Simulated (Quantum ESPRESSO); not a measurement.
# Al7GaP8 (Ga on 12 % of the Al sites, one arrangement): spectral function in the small cell's zone, part 3 of 5

How much of the parent's band structure survives the second element in Al7GaP8 (Ga on 12 % of the Al sites, one arrangement)?

Quantum ESPRESSO 7.5; DFT, LDA, plane waves, ultrasoft GBRV pseudopotentials, scalar-relativistic.

So far, gap on the k-mesh (eV): step 2 (relaxation) 1.46.

The structure was built from a prototype and need not be the compound's stable phase.

### Step 4. Projected DOS and spectra

projwfc.x splits the states by atom and shell, which the spectra need, since each shell has its own cross section.

Input file projwfc.in:

```
&projwfc
  prefix = 'pes'
  outdir = './tmp'
  filpdos = 'pes'
  ngauss = 0
  degauss = 0.00735
  DeltaE = 0.05
  Emin = -24.08
  Emax = 17.92
/
```

Run with:

```bash
> OMP_NUM_THREADS=1 mpirun -n 8 projwfc.x -in projwfc.in > projwfc.out
```

The log of the run:

```text
[banner, memory and clock lines left out]
Program PROJWFC v.7.5 starts

          URL

     ./tmp/pes.save/

     IMPORTANT: XC functional enforced from input :
     Exchange-correlation= PZ
                           (   1   1   0   0   0   0   0)
     Any further DFT definition will be discarded
     Please, verify this is what you really want

     Gaussian broadening (read from input): ngauss,degauss=   0    0.007350

     Calling projwave ....
     one sub-group per band group will be used

     linear algebra parallelized on   4 procs

  Problem Sizes
  natomwfc =           72
  nx       =           36
  nbnd     =           58
  nkstot   =            8
  npwx     =         1197
  nkb      =          225

     Atomic states used for projection
     (read from pseudopotential files):

     state #   1: atom   1 (Al ), wfc  1 (l=0 m= 1)
     state #   2: atom   1 (Al ), wfc  2 (l=1 m= 1)
     state #   3: atom   1 (Al ), wfc  2 (l=1 m= 2)
     state #   4: atom   1 (Al ), wfc  2 (l=1 m= 3)
     state #   5: atom   2 (Al ), wfc  1 (l=0 m= 1)
     state #   6: atom   2 (Al ), wfc  2 (l=1 m= 1)
     state #   7: atom   2 (Al ), wfc  2 (l=1 m= 2)
     state #   8: atom   2 (Al ), wfc  2 (l=1 m= 3)
     state #   9: atom   3 (Al ), wfc  1 (l=0 m= 1)
     state #  10: atom   3 (Al ), wfc  2 (l=1 m= 1)
     state #  11: atom   3 (Al ), wfc  2 (l=1 m= 2)
     state #  12: atom   3 (Al ), wfc  2 (l=1 m= 3)
     state #  13: atom   4 (Ga ), wfc  1 (l=1 m= 1)
     state #  14: atom   4 (Ga ), wfc  1 (l=1 m= 2)
     state #  15: atom   4 (Ga ), wfc  1 (l=1 m= 3)
     state #  16: atom   4 (Ga ), wfc  2 (l=2 m= 1)
     state #  17: atom   4 (Ga ), wfc  2 (l=2 m= 2)
     state #  18: atom   4 (Ga ), wfc  2 (l=2 m= 3)
     state #  19: atom   4 (Ga ), wfc  2 (l=2 m= 4)
     state #  20: atom   4 (Ga ), wfc  2 (l=2 m= 5)
     state #  21: atom   4 (Ga ), wfc  3 (l=0 m= 1)
     state #  22: atom   4 (Ga ), wfc  4 (l=1 m= 1)
     state #  23: atom   4 (Ga ), wfc  4 (l=1 m= 2)
     state #  24: atom   4 (Ga ), wfc  4 (l=1 m= 3)
     state #  25: atom   5 (Al ), wfc  1 (l=0 m= 1)
     state #  26: atom   5 (Al ), wfc  2 (l=1 m= 1)
     state #  27: atom   5 (Al ), wfc  2 (l=1 m= 2)
     state #  28: atom   5 (Al ), wfc  2 (l=1 m= 3)
[...]
state #  33: atom   7 (Al ), wfc  1 (l=0 m= 1)
     state #  34: atom   7 (Al ), wfc  2 (l=1 m= 1)
     state #  35: atom   7 (Al ), wfc  2 (l=1 m= 2)
     state #  36: atom   7 (Al ), wfc  2 (l=1 m= 3)
     state #  37: atom   8 (Al ), wfc  1 (l=0 m= 1)
     state #  38: atom   8 (Al ), wfc  2 (l=1 m= 1)
     state #  39: atom   8 (Al ), wfc  2 (l=1 m= 2)
     state #  40: atom   8 (Al ), wfc  2 (l=1 m= 3)
     state #  41: atom   9 (P  ), wfc  1 (l=0 m= 1)
     state #  42: atom   9 (P  ), wfc  2 (l=1 m= 1)
     state #  43: atom   9 (P  ), wfc  2 (l=1 m= 2)
     state #  44: atom   9 (P  ), wfc  2 (l=1 m= 3)
     state #  45: atom  10 (P  ), wfc  1 (l=0 m= 1)
     state #  46: atom  10 (P  ), wfc  2 (l=1 m= 1)
     state #  47: atom  10 (P  ), wfc  2 (l=1 m= 2)
     state #  48: atom  10 (P  ), wfc  2 (l=1 m= 3)
     state #  49: atom  11 (P  ), wfc  1 (l=0 m= 1)
     state #  50: atom  11 (P  ), wfc  2 (l=1 m= 1)
     state #  51: atom  11 (P  ), wfc  2 (l=1 m= 2)
     state #  52: atom  11 (P  ), wfc  2 (l=1 m= 3)
     state #  53: atom  12 (P  ), wfc  1 (l=0 m= 1)
     state #  54: atom  12 (P  ), wfc  2 (l=1 m= 1)
     state #  55: atom  12 (P  ), wfc  2 (l=1 m= 2)
     state #  56: atom  12 (P  ), wfc  2 (l=1 m= 3)
[...]
state #  65: atom  15 (P  ), wfc  1 (l=0 m= 1)
     state #  66: atom  15 (P  ), wfc  2 (l=1 m= 1)
     state #  67: atom  15 (P  ), wfc  2 (l=1 m= 2)
     state #  68: atom  15 (P  ), wfc  2 (l=1 m= 3)
     state #  69: atom  16 (P  ), wfc  1 (l=0 m= 1)
     state #  70: atom  16 (P  ), wfc  2 (l=1 m= 1)
     state #  71: atom  16 (P  ), wfc  2 (l=1 m= 2)
     state #  72: atom  16 (P  ), wfc  2 (l=1 m= 3)

 k =   0.0000000000  0.0000000000  0.0000000000
==== e(   1) =   -88.20527 eV ====
     psi = 0.333*[#  13]+0.333*[#  14]+0.333*[#  15]
    |psi|^2 = 1.000
==== e(   2) =   -88.20527 eV ====
     psi = 0.333*[#  13]+0.333*[#  14]+0.333*[#  15]
    |psi|^2 = 1.000
==== e(   3) =   -88.20527 eV ====
     psi = 0.333*[#  13]+0.333*[#  14]+0.333*[#  15]
    |psi|^2 = 1.000
==== e(   4) =    -9.11788 eV ====
     psi = 0.329*[#  17]+0.329*[#  18]+0.329*[#  20]+0.002*[#  45]+0.002*[#  49]
          +0.002*[#  53]+0.002*[#  69]
    |psi|^2 = 1.000
==== e(   5) =    -9.11788 eV ====
     psi = 0.329*[#  17]+0.329*[#  18]+0.329*[#  20]+0.002*[#  45]+0.002*[#  49]
          +0.002*[#  53]+0.002*[#  69]
    |psi|^2 = 1.000
==== e(   6) =    -9.11788 eV ====
     psi = 0.329*[#  17]+0.329*[#  18]+0.329*[#  20]+0.002*[#  45]+0.002*[#  49]
          +0.002*[#  53]+0.002*[#  69]
    |psi|^2 = 1.000
==== e(   7) =    -9.02346 eV ====
     psi = 0.499*[#  16]+0.499*[#  19]
    |psi|^2 = 1.000
==== e(   8) =    -9.02346 eV ====
     psi = 0.499*[#  16]+0.499*[#  19]
    |psi|^2 = 1.000
==== e(   9) =    -6.52052 eV ====
     psi = 0.077*[#  45]+0.077*[#  49]+0.077*[#  53]+0.077*[#  69]+0.061*[#  41]
          +0.061*[#  57]+0.061*[#  61]+0.061*[#  65]+0.059*[#  21]+0.056*[#   1]
          +0.056*[#   5]+0.056*[#   9]+0.056*[#  29]+0.056*[#  33]+0.056*[#  37]
          +0.050*[#  25]
    |psi|^2 = 0.997
==== e(  10) =    -4.87506 eV ====
     psi = 0.086*[#  41]+0.086*[#  57]+0.086*[#  61]+0.086*[#  65]+0.085*[#  21]
          +0.078*[#  25]+0.068*[#  45]+0.068*[#  49]+0.068*[#  53]+0.068*[#  69]
          +0.032*[#   3]+0.032*[#   8]+0.032*[#  10]+0.032*[#  30]+0.032*[#  36]
          +0.032*[#  39]+0.001*[#  46]+0.001*[#  47]+0.001*[#  48]+0.001*[#  50]
          +0.001*[#  51]+0.001*[#  52]+0.001*[#  54]+0.001*[#  55]+0.001*[#  56]
          +0.001*[#  70]+0.001*[#  71]+0.001*[#  72]
    |psi|^2 = 0.997
==== e(  11) =    -4.72573 eV ====
     psi = 0.082*[#  41]+0.082*[#  57]+0.082*[#  61]+0.082*[#  65]+0.074*[#  45]
          +0.074*[#  49]+0.074*[#  53]+0.074*[#  69]+0.024*[#   1]+0.024*[#   5]
          +0.024*[#   9]+0.024*[#  29]+0.024*[#  33]+0.024*[#  37]+0.012*[#  26]
          +0.012*[#  27]+0.012*[#  28]+0.012*[#   2]+0.012*[#   4]+0.012*[#   6]
          +0.012*[#   7]+0.012*[#  11]+0.012*[#  12]+0.012*[#  31]+0.012*[#  32]
          +0.012*[#  34]+0.012*[#  35]+0.012*[#  38]+0.012*[#  40]+0.008*[#  22]
          +0.008*[#  23]+0.008*[#  24]+0.002*[#  17]+0.002*[#  18]+0.002*[#  20]

    |psi|^2 = 0.997
==== e(  12) =    -4.72572 eV ====
     psi = 0.082*[#  41]+0.082*[#  57]+0.082*[#  61]+0.082*[#  65]+0.074*[#  45]
          +0.074*[#  49]+0.074*[#  53]+0.074*[#  69]+0.024*[#   1]+0.024*[#   5]
[...]
+0.002*[#  35]+0.002*[#  38]+0.002*[#  40]
[...]
+0.002*[#  35]+0.002*[#  38]+0.002*[#  40]
[...]
+0.016*[#  23]+0.016*[#  24]
[...]
+0.016*[#  23]+0.016*[#  24]
[...]
+0.016*[#  23]+0.016*[#  24]
[...]
+0.002*[#  72]
[...]
+0.001*[#  68]
[...]
+0.001*[#  68]
[...]
+0.001*[#  68]
[...]
+0.002*[#  36]+0.002*[#  39]
[...]
+0.002*[#  66]+0.002*[#  67]+0.002*[#  68]
[...]
+0.002*[#  66]+0.002*[#  67]+0.002*[#  68]
[...]
+0.002*[#  66]+0.002*[#  67]+0.002*[#  68]
[...]
+0.006*[#  71]+0.006*[#  72]
[...]
+0.006*[#  71]+0.006*[#  72]
[...]
+0.005*[#  72]
[...]
k =   0.1767766953  0.1767766953 -0.1767766953
[...]
psi = 0.333*[#  13]+0.333*[#  14]+0.333*[#  15]
[...]
psi = 0.333*[#  13]+0.333*[#  14]+0.333*[#  15]
[...]
psi = 0.333*[#  13]+0.333*[#  14]+0.333*[#  15]
[...]
+0.002*[#  53]+0.002*[#  69]
[...]
+0.002*[#  53]+0.002*[#  69]
[...]
+0.002*[#  53]+0.002*[#  69]
[...]
psi = 0.499*[#  16]+0.499*[#  19]
[...]
psi = 0.499*[#  16]+0.499*[#  19]
[...]
+0.001*[#  64]+0.001*[#  66]+0.001*[#  67]+0.001*[#  68]
[...]
+0.001*[#  71]+0.001*[#  72]
[...]
+0.001*[#  17]+0.001*[#  18]+0.001*[#  20]
[...]
+0.001*[#  66]+0.001*[#  67]+0.001*[#  68]
[...]
+0.002*[#  40]+0.001*[#  22]+0.001*[#  23]+0.001*[#  24]
[...]
+0.004*[#  61]+0.004*[#  65]+0.004*[#  69]
[...]
+0.004*[#  61]+0.004*[#  65]+0.004*[#  69]
[...]
+0.005*[#  30]+0.005*[#  36]+0.005*[#  39]+0.003*[#  21]
[...]
+0.003*[#   9]+0.003*[#  29]+0.003*[#  33]+0.003*[#  37]
[...]
+0.003*[#   9]+0.003*[#  29]+0.003*[#  33]+0.003*[#  37]
[...]
+0.007*[#  35]+0.007*[#  38]+0.007*[#  40]
[...]
+0.003*[#   9]+0.003*[#  29]+0.003*[#  33]+0.003*[#  37]
[...]
+0.004*[#  34]+0.004*[#  35]+0.004*[#  38]+0.004*[#  40]
[...]
+0.002*[#   9]+0.002*[#  29]+0.002*[#  33]+0.002*[#  37]
[...]
+0.002*[#  56]+0.002*[#  70]+0.002*[#  71]+0.002*[#  72]
[...]
+0.004*[#  33]+0.004*[#  36]+0.004*[#  37]+0.004*[#  39]
[...]
+0.005*[#  69]
[...]
+0.005*[#  69]
[...]
+0.008*[#  56]+0.008*[#  70]+0.008*[#  71]+0.008*[#  72]
[...]
k =  -0.3535533906 -0.3535533906  0.3535533906
[...]
psi = 0.333*[#  13]+0.333*[#  14]+0.333*[#  15]
[...]
psi = 0.333*[#  13]+0.333*[#  14]+0.333*[#  15]
[...]
psi = 0.333*[#  13]+0.333*[#  14]+0.333*[#  15]
[...]
psi = 0.499*[#  16]+0.499*[#  19]
[...]
psi = 0.499*[#  16]+0.499*[#  19]
[...]
+0.002*[#  72]
[...]
+0.001*[#  71]+0.001*[#  72]
[...]
+0.001*[#  64]+0.001*[#  66]+0.001*[#  67]+0.001*[#  68]
[...]
+0.001*[#  66]+0.001*[#  67]+0.001*[#  68]
[...]
+0.003*[#  65]
[...]
+0.001*[#  49]+0.001*[#  53]+0.001*[#  69]
[...]
+0.001*[#  49]+0.001*[#  53]+0.001*[#  69]
[...]
+0.001*[#  70]+0.001*[#  71]+0.001*[#  72]
[...]
+0.010*[# 
[... cut ...]
#  23]+0.024*[#  24]
[...]
+0.005*[#  45]+0.005*[#  49]+0.005*[#  53]+0.005*[#  69]
[...]
+0.002*[#  36]+0.002*[#  39]
[...]
+0.004*[#  66]+0.004*[#  67]+0.004*[#  68]
[...]
+0.002*[#  69]+0.002*[#  22]+0.002*[#  23]+0.002*[#  24]
[...]
+0.007*[#  67]+0.007*[#  68]
[...]
k =  -0.7071067812  0.0000000000  0.0000000000
[...]
psi = 0.333*[#  13]+0.333*[#  14]+0.333*[#  15]
[...]
psi = 0.333*[#  13]+0.333*[#  14]+0.333*[#  15]
[...]
psi = 0.333*[#  13]+0.333*[#  14]+0.333*[#  15]
[...]
+0.002*[#  53]+0.002*[#  69]
[...]
+0.002*[#  53]+0.002*[#  69]
[...]
+0.002*[#  53]+0.002*[#  69]
[...]
psi = 0.499*[#  16]+0.499*[#  19]
[...]
psi = 0.499*[#  16]+0.499*[#  19]
[...]
+0.001*[#  67]+0.001*[#  68]
[...]
+0.001*[#  17]+0.001*[#  18]+0.001*[#  20]
[...]
+0.001*[#  67]+0.001*[#  68]
[...]
+0.001*[#  68]+0.001*[#  70]+0.001*[#  71]+0.001*[#  72]
[...]
+0.001*[#  68]+0.001*[#  70]+0.001*[#  71]+0.001*[#  72]
[...]
+0.001*[#  70]+0.001*[#  71]+0.001*[#  72]
[...]
+0.001*[#  65]
[...]
|psi|^2 = 0.994
==== e(  19) =     0.49095 eV ====
     psi = 0.193*[#  25]+0.037*[#  42]+0.037*[#  43]+0.037*[#  44]+0.037*[#  58]
[...]
+0.006*[#  72]
    |psi|^2 = 0.994
==== e(  20) =     0.67233 eV ====
     psi = 0.037*[#   1]+0.037*[#   5]+0.037*[#   9]+0.037*[#  29]+0.037*[#  33]
[...]
+0.012*[#  41]+0.012*[#  57]+0.012*[#  61]+0.012*[#  65]
    |psi|^2 = 0.993
==== e(  21) =     0.71219 eV ====
     psi = 0.037*[#   1]+0.037*[#   5]+0.037*[#   9]+0.037*[#  29]+0.037*[#  33]
[...]
|psi|^2 = 0.994
==== e(  22) =     0.71221 eV ====
     psi = 0.037*[#   1]+0.037*[#   5]+0.037*[#   9]+0.037*[#  29]+0.037*[#  33]
[...]
|psi|^2 = 0.994
==== e(  23) =     1.84599 eV ====
     psi = 0.030*[#  42]+0.030*[#  43]+0.030*[#  44]+0.030*[#  58]+0.030*[#  59]
[...]
+0.024*[#  39]
    |psi|^2 = 0.996
==== e(  24) =     1.90057 eV ====
     psi = 0.030*[#  42]+0.030*[#  43]+0.030*[#  44]+0.030*[#  58]+0.030*[#  59]
[...]
+0.025*[#  40]
    |psi|^2 = 0.996
==== e(  25) =     2.03069 eV ====
     psi = 0.051*[#  21]+0.039*[#  46]+0.039*[#  47]+0.039*[#  48]+0.039*[#  50]
[...]
+0.010*[#  44]+0.010*[#  58]+0.010*[#  59]+0.010*[#  60]+0.010*[#  62]
          +0.010*[#  63]+0.010*[#  64]+0.010*[#  66]+0.010*[#  67]+0.010*[#  68]
          +0.004*[#   3]+0.004*[#   8]+0.004*[#  10]+0.004*[#  30]+0.004*[#  36]
          +0.004*[#  39]+0.004*[#   2]+0.004*[#   4]+0.004*[#   6]+0.004*[#   7]
          +0.004*[#  11]+0.004*[#  12]+0.004*[#  31]+0.004*[#  32]+0.004*[#  34]
          +0.004*[#  35]+0.004*[#  38]+0.004*[#  40]
    |psi|^2 = 0.989
==== e(  26) =     2.17316 eV ====
     psi = 0.045*[#  46]+0.045*[#  47]+0.045*[#  48]+0.045*[#  50]+0.045*[#  51]
          +0.045*[#  52]+0.045*[#  54]+0.045*[#  55]+0.045*[#  56]+0.045*[#  70]
          +0.045*[#  71]+0.045*[#  72]+0.041*[#  22]+0.041*[#  23]+0.041*[#  24]
          +0.016*[#   2]+0.016*[#   4]+0.016*[#   6]+0.016*[#   7]+0.016*[#  11]
          +0
```

Elapsed: 1.4 s, on 8 MPI ranks of Arm Neoverse V1, shared host; 11 s of CPU time.

This step gave:

```yaml
zero_of_energy: valence-band maximum
gap_from_the_dos_mesh: 1.459 eV
share_of_occupied_states_in_no_projected_shell: 0.0058 of the occupied states in the window
```

The DOS has structure finer than the step of the table below, so its rows give means over 1 eV, whole bins alone (the curve runs from -16.0 to 4.25 eV). Peaks (eV: height): total -14.2: 43.1, -2.6: 19.9, -1.3: 17.7, 3.9: 18.9; P 3p -2.6: 12.4, -1.6: 12.1, -1.3: 12.7, -0.8: 12.1; Al 3p -2.6: 4.87, -2.0: 4.16, 3.4: 4.33, 3.8: 4.93; P 3s -11.0: 2.53, -9.9: 7.81, -9.5: 7.86, -9.3: 9.07; Al 3s -9.9: 1.53, -5.1: 4.74, 3.5: 2.82, 3.9: 3.50.

DOS against E, zero at the valence-band maximum; means over each step; 7 of 8 lines; values in states/eV/cell:

```csv
E (eV),total,P 3p,Al 3p,P 3s,Al 3s,Ga 4p,Ga 4s
-15,0.0345,1.1e-4,4.3e-5,2.9e-4,1.4e-5,2.0e-5,0
-14,9.96,0.0261,0.00823,0.0501,0.00252,0.00342,4.0e-6
-13,0,0,0,0,0,0,0
-12,0.186,0.00263,0.0140,0.0982,0.0593,7.2e-4,0.0101
-11,3.10,0.105,0.596,1.60,0.614,0.0360,0.139
-10,8.36,0.229,1.93,4.94,0.891,0.195,0.122
-9,4.35,0.0398,1.09,2.90,0.130,0.150,0.0113
-8,0,0,0,0,0,0,0
-7,1.4e-4,7.1e-5,2.0e-5,0,5.3e-6,0,4.2e-5
-6,2.07,1.02,0.199,0.0905,0.233,0.0176,0.495
-5,8.82,4.84,0.801,0.367,2.54,0.115,0.0950
-4,3.49,1.97,0.456,0.354,0.559,0.0890,0.0367
-3,9.62,5.93,2.36,0.292,0.524,0.394,0.0534
-2,11.5,7.66,2.76,0.144,0.292,0.485,0.0341
-1,10.6,7.97,1.96,0.0947,0.145,0.346,0.0173
0,1.88,1.59,0.208,1.6e-4,9.8e-5,0.0519,0
1,0.0648,8.9e-4,0.0359,0.0159,9.1e-5,0.00296,0.00111
2,2.28,0.280,0.868,0.344,0.193,0.111,0.149
3,9.36,1.60,2.97,1.12,1.51,0.290,0.343
```

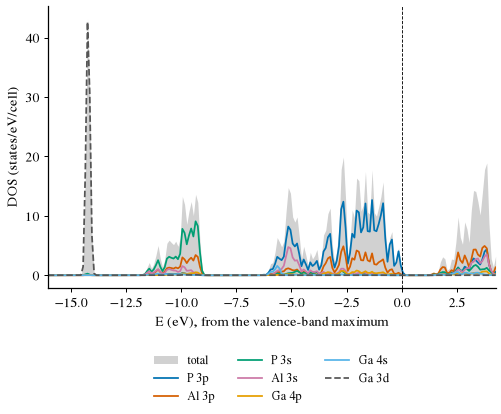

DOS against E.

Simulated valence spectra by photon energy, shown to 13 eV, since a deeper line would dwarf them at some energies; the 100 % can be that line's tail at the edge; this run's widths, added to any smearing of the DOS itself: Gaussian 0.45 eV, Lorentzian 0.1 eV plus 0.08 an eV of depth. Table of intensity by binding energy, zero at the valence-band maximum; values in % of the maximum within 13 eV:

```csv
binding energy (eV),21.2 eV,40.8 eV,1486.7 eV,2984.3 eV,5414.7 eV
0,20.1,18.7,9.73,5.78,3.77
2,92.7,94.4,48.3,31.2,22.4
4,31.0,38.4,28.5,23.4,20.9
6,15.8,21.6,20.6,19.4,20.0
8,2.98,10.9,14.0,13.0,12.5
10,15.2,69.4,91.6,91.1,91.0
12,-,18.4,27.9,19.5,16.2
```

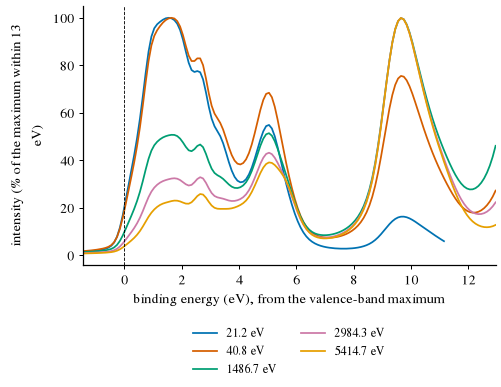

Intensity, plotted against binding energy.

Maxima picked by a test of local sharpness, so broad peaks and shoulders can be missing; peaks within 0.45 eV of a curve's cut are left out. Valence peaks, by row:

```csv
photon energy (eV),binding energy (eV),height (% of the maximum within 13 eV),main shell,its share (%)
21.2,9.721,16.28,P 3s,48.66
21.2,5.021,54.99,P 3p,78.91
21.2,2.571,77.67,P 3p,86.17
21.2,1.521,100,P 3p,89.79
40.8,14.22,108.5,Ga 3d,97.97
40.8,9.671,75.61,P 3s,73.36
40.8,5.021,68.6,P 3p,53.49
40.8,2.621,83.23,P 3p,67.74
40.8,1.671,100,P 3p,75.18
1487,14.22,190.1,Ga 3d,98.57
1487,9.671,100,P 3s,85.05
1487,5.021,51.47,Al 3s,40.13
1487,2.621,46.67,P 3p,58.73
1487,1.671,50.75,P 3p,72.03
2984,14.22,81.5,Ga 3d,96.61
2984,9.671,100,P 3s,88.75
2984,5.021,43.19,Al 3s,46.86
2984,2.671,32.92,P 3p,45.06
2984,1.721,32.42,P 3p,61.35
5415,14.22,37.94,Ga 3d,92.67
5415,9.671,100,P 3s,90.22
5415,5.071,39.14,Al 3s,49.73
5415,2.671,25.87,P 3p,33.09
5415,1.771,23.04,P 3p,49.46
```

The intensity has structure finer than the step of the table below, so its rows give means over 1 eV, whole bins alone (the curve runs from -16.0 to 1.45 eV). Peaks (eV: height): Al K-beta -9.6: 52.2, -1.9: 99.9; Al L2,3 -9.9: 26.6, -5.0: 99.7, -2.6: 28.7; Ga K-beta valence -9.6: 32.0, -1.9: 100.0; Ga L3-N1 -10.4: 30.1, -5.6: 99.7; P K-beta -1.5: 99.9.

Shapes are the site's partial DOS without matrix elements, which overweights lines from ligand s bands. Intensity against emission energy less the core level's binding energy, zero at the valence-band maximum; means over each step; values in % of the unpolarised maximum:

```csv
emission energy less the core level's binding energy (eV),Al K-beta,"Al L2,3",Ga K-beta valence,Ga L3-N1,P K-beta,"P L2,3"
-15,1.40,0.578,3.16,1.84,0.469,1.52
-14,2.12,0.942,4.36,2.89,0.605,2.47
-13,3.60,1.84,6.41,5.40,0.703,3.95
-12,8.44,6.41,10.7,13.2,1.05,11.3
-11,23.7,18.9,19.4,26.7,1.91,37.2
-10,46.4,25.0,29.8,27.2,2.72,83.2
-9,34.0,10.1,28.0,15.6,2.47,57.8
-8,10.6,3.14,18.8,12.2,2.95,10.8
-7,6.81,3.52,16.6,24.9,5.83,4.25
-6,13.2,18.7,22.8,78.9,20.0,4.29
-5,25.5,77.9,35.1,59.0,43.1,8.61
-4,31.3,28.9,53.0,25.0,39.3,8.64
-3,70.4,21.1,81.9,18.9,63.9,7.13
-2,94.9,14.2,98.2,14.8,91.3,4.47
-1,69.7,7.01,79.6,8.50,88.0,2.74
0,17.6,0.751,42.1,3.19,31.1,0.482
```

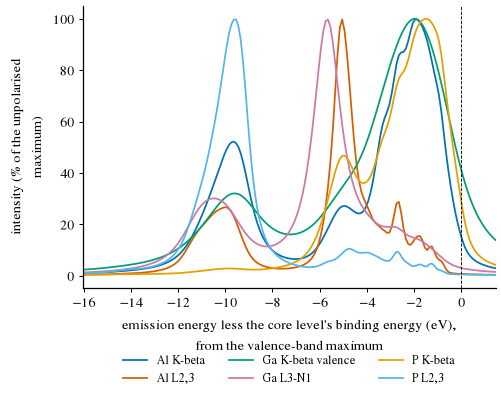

Intensity against emission energy less the core level's binding energy.

[end of part 3 of 5]

[Logs are printed without paths, hosts, clocks, repeated set-up lines and the standing remarks that a program may print on its own settings, such as how far it seeks lower states.]

[Hosts, paths, dates, database ids (printed as entryN), source tags and the programs' standing remarks are cut or masked in the printed files.]

[Maps of the electrostatic potential energy from the unnamed code leave out the sawtooth potential of an applied field or a dipole correction, so their vacuum need not be flat; work functions include it.]
